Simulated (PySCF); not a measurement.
C5H2FNO, charge −1, doublet, SMILES `[N-]=[C]c1ccoc1F`.

Computed with PySCF, ωB97X/aug-cc-pVDZ, geometry: GFN2-xTB. No frequency check shows the geometry to be a minimum. The stability of the open-shell solution wasn't checked. GFN2-xTB doesn't know the spin state, so this open-shell geometry is rough.

Input script:

```python
import numpy as np
from pyscf import gto, scf, dft
from pyscf.scf import atom_ks, atom_hf
from scipy.linalg import block_diag

def solve(mol, dm0=None, hcore=None):
    mf = (dft.UKS if mol.spin else dft.RKS)(mol, xc='wb97x')
    mf.grids.level = 3
    mf = mf.density_fit(auxbasis='def2-universal-jkfit')
    mf.conv_tol, mf.max_cycle = 1e-8, 80
    if hcore is not None:
        mf.get_hcore = lambda *args: hcore
    mf.kernel(dm0)
    if not mf.converged:
        mf = mf.newton().run(mf.mo_coeff, mf.mo_occ, max_cycle=30)
    assert mf.converged, 'SCF not converged'
    return mf

mol = gto.M(atom='''
N     -3.00953    -0.09470     0.03330
C     -1.84314    -0.15996     0.04629
C     -0.47971    -0.27622     0.03113
C      0.25963    -1.47777    -0.15958
C      1.57590    -1.17620    -0.07614
O      1.79154     0.14855     0.18191
C      0.51403     0.72731     0.36960
F      0.47543     1.98819    -0.27050
H     -0.15801    -2.44780    -0.36837
H      2.45324    -1.79436    -0.15339
''', basis='aug-cc-pvdz', charge=-1, spin=1, verbose=4)
mf = solve(mol)
mf.analyze()
# spherically averaged free atoms, for the promolecule
atm = atom_ks.get_atm_nrks(mol, xc='wb97x')
pro = block_diag(*[(atm[a[0]][2] * atm[a[0]][3]) @ atm[a[0]][2].T for a in mol._atom])
np.savez('result.npz', e=mf.e_tot, c=mf.mo_coeff, occ=mf.mo_occ, eps=mf.mo_energy, pro=pro, dip=mf.dip_moment(verbose=0), s2=mf.spin_square()[0])
```

Command:

```sh
OMP_NUM_THREADS=1 python input.py
```

The run took 2.4 min on 1 thread of Intel(R) Xeon(R) Processor @ 2.50GHz (Skylake/Cascade Lake), with other jobs on the host, peak memory 0.84 GiB.

Partitions, critical points and surface values were worked out afterwards from this run's density.

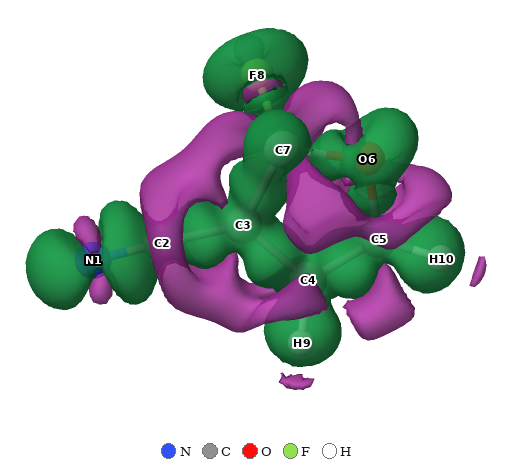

Deformation density (molecule less spherical, spin-averaged free atoms at the same positions), surfaces at ±0.04 e/Å³; green: gain, purple: loss.

Question: How much density has each bond gained at its critical point, relative to the free atoms?

Answer: The five largest and four smallest: N1–C2: +0.87 e/Å³ at the bond critical point (bond length 1.17 Å). C5–H10: +0.75 e/Å³ at the bond critical point (bond length 1.08 Å). C4–H9: +0.71 e/Å³ at the bond critical point (bond length 1.08 Å). C4–C5: +0.66 e/Å³ at the bond critical point (bond length 1.35 Å). C3–C7: +0.55 e/Å³ at the bond critical point (bond length 1.45 Å). C2–C3: +0.52 e/Å³ at the bond critical point (bond length 1.37 Å). C5–O6: +0.11 e/Å³ at the bond critical point (bond length 1.37 Å); up to 0.6 Å beside the axis the gain reaches +0.37 e/Å³. O6–C7: +0.09 e/Å³ at the bond critical point (bond length 1.42 Å); up to 0.6 Å beside the axis the gain reaches +0.35 e/Å³. C7–F8: −0.09 e/Å³ at the bond critical point (bond length 1.42 Å); up to 0.6 Å beside the axis the gain reaches +0.17 e/Å³. In all, 3.0 electrons gather in the regions of gain relative to the promolecule of neutral atoms (this includes the anion's extra charge). A small or negative value marks a very polar bond, one between electron-rich atoms, whose free-atom densities already overlap strongly, a long bond to a heavier atom, or a closed-shell contact such as a hydrogen bond.

Question: Where do the Hirshfeld charges lie?

Answer: The highest Hirshfeld charge is on H9 (+0.04 e), the lowest on N1 (−0.37 e).

| atom | charge (e) |
| --- | --- |
| N1 | −0.37 |
| C2 | +0.01 |
| C3 | −0.14 |
| C4 | −0.12 |
| C5 | −0.07 |
| O6 | −0.16 |
| C7 | −0.01 |
| F8 | −0.20 |
| H9 | +0.04 |
| H10 | +0.03 |
